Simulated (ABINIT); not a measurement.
**ZnCdTeSe (zincblende [001] superlattice) (Pmm2): changed settings of a GW run in ABINIT**

Aim: change inputs of a GW run on ZnCdTeSe (zincblende [001] superlattice) (Pmm2) and see what moves.

Calculated with ABINIT 10.8.3; LDA and many-body steps on it, plane waves.

The structure was built from a prototype and need not be the compound's stable phase.

### 1. Starting point

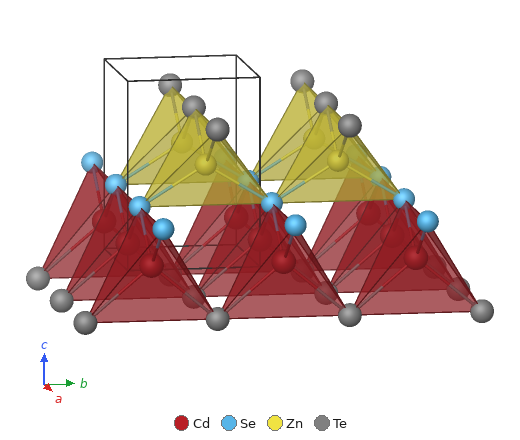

Start, viewed slightly off an axis; cadmium red, selenium blue, zinc yellow, tellurium grey. 2×2×1 cells are drawn. Some periodic images of atoms are drawn too.

Structure file:

```cif
data_structure
_symmetry_space_group_name_H-M 'P 1'
_symmetry_Int_Tables_number 1
_cell_length_a 4.2554
_cell_length_b 4.2068
_cell_length_c 6.0178
_cell_angle_alpha 90.000
_cell_angle_beta 90.000
_cell_angle_gamma 90.000
_cell_volume 107.73
loop_
_atom_site_label
_atom_site_type_symbol
_atom_site_fract_x
_atom_site_fract_y
_atom_site_fract_z
_atom_site_occupancy
Cd1 Cd 0.00000 0.00000 0.14390 1
Se2 Se 0.50000 0.00000 0.39477 1
Zn3 Zn 0.50000 0.50000 0.60813 1
Te4 Te 0.00000 0.50000 0.85155 1
```

The structure was relaxed with LDA. The structure type comes from a generator and need not be one that this composition takes. The runs that relaxed it are not among those shown. Spin-orbit coupling is left out unless a step names it.

### 2. Screening, 4×4×2 mesh, 187 bands, screening to 136.1 eV

This step: ABINIT 10.8.3; RPA screening on LDA, plane waves, norm-conserving pseudopotentials.

The RPA dielectric matrix is built and inverted for each q.

Contents of run.abi:

```
acell 3*1.0 Angstrom
rprim 
  4.255382961394 0.000000000000 0.000000000000
  0.000000000000 4.206841292762 0.000000000000
  0.000000000000 0.000000000000 6.017789076836
ntypat 4
znucl 48 34 30 52
natom 4
typat 1 2 3 4
xred 
  0.000000000000 0.000000000000 0.143895198436
  0.500000000000 0.000000000000 0.394773256950
  0.500000000000 0.500000000000 0.608127872550
  0.000000000000 0.500000000000 0.851553511565
pp_dirpath "pseudos"
pseudos "Cd.upf, Se.upf, Zn.upf, Te.upf"
ecut 48
ngkpt 4 4 2
nshiftk 1
shiftk 0 0 0
kptopt 1
chksymbreak 0
istwfk *1
occopt 1
irdwfk 1
optdriver 3
nband 187
ecuteps 5
inclvkb 2
awtr 1
symchi 1
indata_prefix "in"
outdata_prefix "out"
tmpdata_prefix "tmp"
```

Started as:

```console
OMP_NUM_THREADS=1 mpirun -n 8 abinit run.abi > log
```

Log:

```text
.Version 10.8.3 of ABINIT. v10.8.2 released Aug 2026.

 Symmetries : space group Pm m 2 (# 25); Bravais oP (primitive ortho.)
[... echo of the input left out ...]
== DATASET  1 ==================================================================
-   mpi_nproc: 8, omp_nthreads: 1 (-1 if OMP is not activated)

--- !DatasetInfo
iteration_state: {dtset: 1, }
dimensions: {natom: 4, nkpt: 18, mband: 187, nsppol: 1, nspinor: 1, nspden: 1, mpw: 11595, }
cutoff_energies: {ecut:  48.0, pawecutdg:  -1.0, }
electrons: {nelect:   8.80000000E+01, charge:   0.00000000E+00, occopt:   1.00000000E+00, tsmear:   1.00000000E-02, }

 SCREENING: Calculation of the susceptibility and dielectric matrices

 Based on a program developped by R.W. Godby, V. Olevano, G. Onida, and L. Reining.
 Incorporated in ABINIT by V. Olevano, G.-M. Rignanese, and M. Torrent.
.Using double precision arithmetic ; gwpc =  8

[... cell and pseudopotentials left out ...]
--------------------------------------------------------------------------------

 ==== K-mesh for the wavefunctions ====
 Number of points in the irreducible wedge :    18
[... list of points left out ...]
 Together with  4 symmetry operations and time-reversal symmetry
 yields    32 points in the full Brillouin Zone.

 ==== Q-mesh for the screening function ====
 Number of points in the irreducible wedge :    18
[... list of points left out ...]
 Together with  4 symmetry operations and time-reversal symmetry
 yields    32 points in the full Brillouin Zone.

 setmesh: FFT mesh size selected  =    36x   36x   48
          total number of points  =        62208

 vcoul_init : cutoff-mode = AUXILIARY_FUNCTION
 q-points for optical limit:   1
     1)      0.000010    0.000020    0.000030

- screening: taking advantage of time-reversal symmetry
- Maximum band index for partially occupied states nbvw = 44
- Remaining bands to be divided among processors   nbcw = 143
- Number of bands treated by each node ~17

 Number of electrons calculated from density =   88.0000; Expected =   88.0000
 average of density, n =  0.121047
 r_s =    1.2541
 omega_plasma =   33.5608 [eV]

 calculating chi0 at frequencies [eV] :
  1    0.000000E+00    0.000000E+00
  2    0.000000E+00    3.356084E+01

--------------------------------------------------------------------------------
  q-point number  1        q = ( 0.000000, 0.000000, 0.000000) [r.l.u.]
--------------------------------------------------------------------------------
[... chi0 elements left out ...]
 For q-point:  0.000010 0.000020 0.000030
  dielectric constant =  46.9511
  dielectric constant without local fields =  48.7465

  Average fulfillment of the sum rule on Im[epsilon] for q-point    1 :     41.81  [%]
[... wings left out ...]
  q-point number  2        q = ( 0.250000, 0.000000, 0.000000) [r.l.u.]
--------------------------------------------------------------------------------
[... chi0 elements left out ...]
  Average fulfillment of the sum rule on Im[epsilon] for q-point    2 :     48.13  [%]

 [... 16 further q-points ...]
```

Run time: 3.4 min. Hardware: 8 MPI ranks of AMD EPYC 9B45 (Zen 5), shared host; peak memory 11 GiB; 27 min of CPU time.

Numbers from this step:

```yaml
eps_infinity_with_local_fields_on_this_mesh_along_the_program_s_q_direction: 46.95
the_same_without_local_fields: 48.75
plasma_frequency: 33.56 eV
plane_waves_in_the_screening_matrix: 371
```

Local fields lower ε∞ by 4 %. On a Γ-centred mesh this coarse the value itself is usually too large, while a short band sum pulls it down.

### 3. Base

The self-energy is evaluated for the states that the input lists, and the levels follow from it, in one-shot runs by the linearised quasiparticle equation.

This step: G0W0 on LDA, plane waves, norm-conserving pseudopotentials.

run.abi, as its differences from that of step 2:

```diff
@@ -25,8 +25,15 @@
 irdwfk 1
-optdriver 3
+optdriver 4
 nband 187
+gwcalctyp 0
+ecutsigx 48
+symsigma 1
+nkptgw 1
+kptgw 
+  0.0000000000 0.0000000000 0.0000000000
+bdgw 
+  43 46
 ecuteps 5
-inclvkb 2
-awtr 1
-symchi 1
+irdscr 1
+ppmodel 1
 indata_prefix "in"
@@ -34 +41,2 @@
 tmpdata_prefix "tmp"
+gwmem 10
```

Log:

```text
.Version 10.8.3 of ABINIT. v10.8.2 released Aug 2026.

 Symmetries : space group Pm m 2 (# 25); Bravais oP (primitive ortho.)
[... echo of the input left out ...]
== DATASET  1 ==================================================================
-   mpi_nproc: 8, omp_nthreads: 1 (-1 if OMP is not activated)

--- !DatasetInfo
iteration_state: {dtset: 1, }
dimensions: {natom: 4, nkpt: 18, mband: 187, nsppol: 1, nspinor: 1, nspden: 1, mpw: 11595, }
cutoff_energies: {ecut:  48.0, pawecutdg:  -1.0, }
electrons: {nelect:   8.80000000E+01, charge:   0.00000000E+00, occopt:   1.00000000E+00, tsmear:   1.00000000E-02, }

 SIGMA: Calculation of the GW corrections

 Based on a program developped by R.W. Godby, V. Olevano, G. Onida, and L. Reining.
 Incorporated in ABINIT by V. Olevano, G.-M. Rignanese, and M. Torrent.
.Using double precision arithmetic ; gwpc =  8

[... cell and pseudopotentials left out ...]
--------------------------------------------------------------------------------

 ==== K-mesh for the wavefunctions ====
 Number of points in the irreducible wedge :    18
[... list of points left out ...]
 Together with  4 symmetry operations and time-reversal symmetry
 yields    32 points in the full Brillouin Zone.

 ==== Q-mesh for screening function ====
 Number of points in the irreducible wedge :    18
[... list of points left out ...]
 Together with  4 symmetry operations and time-reversal symmetry
 yields    32 points in the full Brillouin Zone.

 vcoul_init : cutoff-mode = AUXILIARY_FUNCTION
 q-points for optical limit:   1
     1)      0.000010    0.000020    0.000030
 setmesh: FFT mesh size selected  =    54x   50x   72
          total number of points  =       194400

 Number of electrons calculated from density =   88.0000; Expected =   88.0000
 average of density, n =  0.121047
 r_s =    1.2541
 omega_plasma =   33.5608 [eV]

 === KS Band Gaps ===
  >>>> For spin  1
   Minimum direct gap =   0.4671 [eV], located at k-point      :   0.0000  0.0000  0.0000
   Fundamental gap    =   0.4671 [eV], Top of valence bands at :   0.0000  0.0000  0.0000
                                       Bottom of conduction at :   0.0000  0.0000  0.0000
 SIGMA fundamental parameters:
 PLASMON POLE MODEL  1
 number of plane-waves for SigmaX                11551
 number of plane-waves for SigmaC and W            371
 number of plane-waves for wavefunctions         11551
 number of bands                                   187
 number of independent spin polarizations            1
 number of spinorial components                      1
 number of k-points in IBZ                          18
 number of q-points in IBZ                          18
 number of symmetry operations                       4
 number of k-points in BZ                           32
 number of q-points in BZ                           32
 number of frequencies for dSigma/dE                 9
 frequency step for dSigma/dE [eV]                0.25
 number of omega for Sigma on real axis              0
 max omega for Sigma on real axis  [eV]           0.00
 zcut for avoiding poles [eV]                     0.10

 EPSILON^-1 parameters (SCR file):
 dimension of the eps^-1 matrix on file            371
 dimension of the eps^-1 matrix used               371
 number of plane-waves for wavefunctions         11551
 number of bands                                   187
 number of q-points in IBZ                          18
 number of frequencies                               2
 number of real frequencies                          1
 number of imag frequencies                          1

 matrix elements of self-energy operator (all in [eV])

 Perturbative Calculation

--- !SelfEnergy_ee
iteration_state: {dtset: 1, }
kpoint     : [   0.000,    0.000,    0.000, ]
spin       : 1
KS_gap     :    0.467
QP_gap     :    1.280
Delta_QP_KS:    0.813
data: !SigmaeeData |
     Band     E0 <VxcDFT>   SigX SigC(E0)      Z dSigC/dE  Sig(E)    E-E0       E
       43   5.043 -16.021 -17.909   1.777   0.800  -0.250 -16.110  -0.089   4.954
       44   5.219 -15.538 -17.355   1.685   0.801  -0.248 -15.643  -0.106   5.113
       45   5.686 -13.075  -8.860  -3.345   0.812  -0.231 -12.368   0.707   6.393
       46   7.668 -11.132  -6.979  -3.615   0.816  -0.226 -10.693   0.439   8.107

== END DATASET(S) ==============================================================
================================================================================

 -outvars: echo values of variables after computation  --------
           etotal      0.0000000000E+00
            nband         187
             nkpt          18
          spgroup          25
 [... the other variables as echoed above ...]

 Calculation completed.
```

Run time: 13 s. Hardware: 8 MPI ranks; peak memory 2.6 GiB.

This step gave:

```
G0W0 gap on the points computed              : 1.280 eV
starting gap on the mesh                     : 0.4669 eV
k of the valence top                         : 0, 0, 0
k of the conduction bottom                   : 0, 0, 0
Z at the valence top                         : 0.801
Z at the conduction bottom                   : 0.812
least direct G0W0 gap on the computed points : 1.280 eV
```

The gap on the mesh goes from 0.47 eV to 1.28 eV, a correction of +0.81 eV.

### 4. No symmetry in the self-energy

run.abi, as its differences from that of step 3:

```diff
@@ -29,3 +29,3 @@
 ecutsigx 48
-symsigma 1
+symsigma 0
 nkptgw 1
```

Log:

```text
.Version 10.8.3 of ABINIT. v10.8.2 released Aug 2026.

 Symmetries : space group Pm m 2 (# 25); Bravais oP (primitive ortho.)
[... echo of the input left out ...]
== DATASET  1 ==================================================================
-   mpi_nproc: 8, omp_nthreads: 1 (-1 if OMP is not activated)

--- !DatasetInfo
iteration_state: {dtset: 1, }
dimensions: {natom: 4, nkpt: 18, mband: 187, nsppol: 1, nspinor: 1, nspden: 1, mpw: 11595, }
cutoff_energies: {ecut:  48.0, pawecutdg:  -1.0, }
electrons: {nelect:   8.80000000E+01, charge:   0.00000000E+00, occopt:   1.00000000E+00, tsmear:   1.00000000E-02, }

 SIGMA: Calculation of the GW corrections

 Based on a program developped by R.W. Godby, V. Olevano, G. Onida, and L. Reining.
 Incorporated in ABINIT by V. Olevano, G.-M. Rignanese, and M. Torrent.
.Using double precision arithmetic ; gwpc =  8

[... cell and pseudopotentials left out ...]
--------------------------------------------------------------------------------

 ==== K-mesh for the wavefunctions ====
 Number of points in the irreducible wedge :    18
[... list of points left out ...]
 Together with  4 symmetry operations and time-reversal symmetry
 yields    32 points in the full Brillouin Zone.

 ==== Q-mesh for screening function ====
 Number of points in the irreducible wedge :    18
[... list of points left out ...]
 Together with  4 symmetry operations and time-reversal symmetry
 yields    32 points in the full Brillouin Zone.

 vcoul_init : cutoff-mode = AUXILIARY_FUNCTION
 q-points for optical limit:   1
     1)      0.000010    0.000020    0.000030
 setmesh: FFT mesh size selected  =    54x   50x   72
          total number of points  =       194400

 Number of electrons calculated from density =   88.0000; Expected =   88.0000
[...]
number of k-points in IBZ                          18
 number of q-points in IBZ                          18
 number of symmetry operations                       4
 number of k-points in BZ                           32
 number of q-points in BZ                           32
 number of frequencies for dSigma/dE                 9
 frequency step for dSigma/dE [eV]                0.25
 number of omega for Sigma on real axis              0
 max omega for Sigma on real axis  [eV]           0.00
 zcut for avoiding poles [eV]                     0.10

 EPSILON^-1 parameters (SCR file):
 dimension of the eps^-1 matrix on file            371
 dimension of the eps^-1 matrix used               371
 number of plane-waves for wavefunctions         11551
 number of bands                                   187
 number of q-points in IBZ                          18
 number of frequencies                               2
 number of real frequencies                          1
 number of imag frequencies                          1

 matrix elements of self-energy operator (all in [eV])

 Perturbative Calculation

--- !SelfEnergy_ee
iteration_state: {dtset: 1, }
kpoint     : [   0.000,    0.000,    0.000, ]
spin       : 1
KS_gap     :    0.467
QP_gap     :    1.280
Delta_QP_KS:    0.813
data: !SigmaeeData |
     Band     E0 <VxcDFT>   SigX SigC(E0)      Z dSigC/dE  Sig(E)    E-E0       E
       43   5.043 -16.021 -17.909   1.777   0.800  -0.250 -16.110  -0.089   4.954
       44   5.219 -15.538 -17.355   1.685   0.801  -0.248 -15.643  -0.106   5.113
       45   5.686 -13.075  -8.860  -3.345   0.812  -0.231 -12.368   0.707   6.393
       46   7.668 -11.132  -6.979  -3.615   0.816  -0.226 -10.693   0.439   8.107

== END DATASET(S) ==============================================================
================================================================================

 -outvars: echo values of variables after computation  --------
           etotal      0.0000000000E+00
            nband         187
             nkpt          18
          spgroup          25
 [... the other variables as echoed above ...]

 Calculation completed.
```

The job ended after 19 s (8 MPI ranks; peak memory 2.6 GiB; 2.5 min of CPU time).

Numbers from this step:

| Quantity | Value |
| --- | --- |
| G0W0 gap on the points computed | 1.280 eV |
| starting gap on the mesh | 0.4669 eV |
| k of the valence top | 0, 0, 0 |
| k of the conduction bottom | 0, 0, 0 |
| Z at the valence top | 0.801 |
| Z at the conduction bottom | 0.812 |
| least direct G0W0 gap on the computed points | 1.280 eV |

Against G0W0 in ABINIT (4×4×2 mesh, 187 bands, screening to 136.1 eV, Godby-Needs plasmon pole), the gap moves by +0.000 eV.

### 5. Broadening of the poles

run.abi, as its differences from that of step 4:

```diff
@@ -29,3 +29,3 @@
 ecutsigx 48
-symsigma 0
+symsigma 1
 nkptgw 1
@@ -38,2 +38,3 @@
 ppmodel 1
+zcut 0.01 eV
 indata_prefix "in"
```

Log:

```text
.Version 10.8.3 of ABINIT. v10.8.2 released Aug 2026.

 Symmetries : space group Pm m 2 (# 25); Bravais oP (primitive ortho.)
[... echo of the input left out ...]
== DATASET  1 ==================================================================
-   mpi_nproc: 8, omp_nthreads: 1 (-1 if OMP is not activated)

--- !DatasetInfo
iteration_state: {dtset: 1, }
dimensions: {natom: 4, nkpt: 18, mband: 187, nsppol: 1, nspinor: 1, nspden: 1, mpw: 11595, }
cutoff_energies: {ecut:  48.0, pawecutdg:  -1.0, }
[...]
44   5.219 -15.538 -17.355   1.685   0.801  -0.248 -15.643  -0.106   5.113
       45   5.686 -13.075  -8.860  -3.345   0.812  -0.231 -12.368   0.707   6.393
       46   7.668 -11.132  -6.979  -3.615   0.816  -0.226 -10.693   0.439   8.107

== END DATASET(S) ==============================================================
================================================================================

 -outvars: echo values of variables after computation  --------
           etotal      0.0000000000E+00
            nband         187
             nkpt          18
          spgroup          25
 [... the other variables as echoed above ...]

 Calculation completed.
```

Elapsed: 13 s, on 8 MPI ranks; peak memory 2.6 GiB; 1.7 min of CPU time.

Numbers from this step:

```
G0W0 gap on the points computed              : 1.280 eV
starting gap on the mesh                     : 0.4669 eV
k of the valence top                         : 0, 0, 0
k of the conduction bottom                   : 0, 0, 0
least direct G0W0 gap on the computed points : 1.280 eV
```

Against G0W0 in ABINIT (4×4×2 mesh, 187 bands, screening to 136.1 eV, Godby-Needs plasmon pole), the gap moves by +0.000 eV.

(Continued in part 2 of 2.)

[Paths, hosts, dates, memory and timing lines, banners, echoed tables and standing remarks are left out of the program output.]

[Logs are printed without paths, hosts, clocks, repeated set-up lines and the standing remarks that a program may print on its own settings, such as how far it seeks lower states.]

[Runs of the session that timed out or met a known fault of the program may be left out.]

[Hosts, paths, dates, database ids (printed as entryN), source tags and the programs' standing remarks are cut or masked in the printed files.]

[G0W0 gaps are taken among the corrected bands and points alone; a level outside them can change the order at an edge.]

[Where the unnamed code stands beside ABINIT at settings called matched, ABINIT's density can come from a denser mesh and the files from another edition; pairs whose starting gaps differed by over 0.03 eV were left out, so agreement reads better than it is.]
